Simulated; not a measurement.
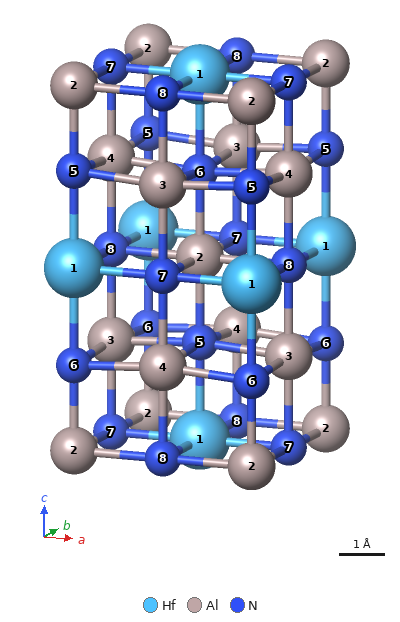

The structure as given in the input (ball-and-stick view of the cell 2 times as large as that of the calculation, set on its symmetry axes, seen slightly off an axis; atoms are numbered from 1 in the order of the input). Near neighbours in the crystal (not all of them lie inside the picture): Hf has 6 N at 2.15 to 2.22 Å; Al has 6 N at 1.95 to 2.15 Å; N has 5 Al at 1.95 to 2.15 Å and 1 Hf at 2.22 Å; N has 4 Al at 2.09 to 2.15 Å and 2 Hf at 2.15 Å.

## Single-point calculation of HfAl3N4

System: HfAl3N4 (I4/mmm, 8 atoms in the cell).
Method: DFT, PBE, plane waves, PAW.

The structure was made by a generator, so it may or may not be a known phase.

## Input
```yaml
crystal:
  lattice:
    - [-2.1482248694, 2.1482248694, 4.1734921907]
    - [2.1482248694, -2.1482248694, 4.1734921907]
    - [2.1482248694, 2.1482248694, -4.1734921907]
  atoms:
    - { symbol: Hf, position: [0.5, 0.5, 0.0] }
    - { symbol: Al, position: [0.0, 0.0, 0.0] }
    - { symbol: Al, position: [0.75, 0.25, 0.5] }
    - { symbol: Al, position: [0.25, 0.75, 0.5] }
    - { symbol: "N", position: [0.7663160478, 0.7663160478, 0.0] }
    - { symbol: "N", position: [0.2336839522, 0.2336839522, 0.0] }
    - { symbol: "N", position: [0.5, 0.0, 0.5] }
    - { symbol: "N", position: [0.0, 0.5, 0.5] }
basis:
  ecutwfc: 420
kpoints:
  mp_grid: { grid: [12, 12, 12] }
hamiltonian:
  xc: pbe
scf:
  occupations: { method: gaussian, width: 0.1 }
  convergence: { dr2_threshold: -1.0e-06 }
  max_iter: 50
output:
  forces: true
  eigenvalues: true
  stress: true
```

Command:
```bash
dft run input.yaml --threads 1 --pin off --max-ram 2560MiB --backend cpu --events-out ev --progress --plain --runs-dir out
```

## Output
```
Error: invalid value for `scf.convergence.dr2_threshold`: must be finite and > 0; got -0.000001 eV
```

## Outcome

```csv
quantity,value
outcome,refused by the program
space group (tolerance 0.01 Å),I4/mmm (139)
hardware,"1 thread of Intel Xeon @ 2.90GHz (Ice Lake), 64 GiB of memory available, shared host"
```

## What went wrong

A setting was made wrong on purpose: a threshold that can't be met (`scf.convergence.dr2_threshold`). The program refused the input: “invalid value for `scf.convergence.dr2_threshold`: must be finite and > 0; got -0.000001 eV”

The run behind this (8 atoms in its input) lasted 0.03 s of wall time on one thread of Intel Xeon Platinum 8375C (Ice Lake). The machine was shared, and the program was a development build.
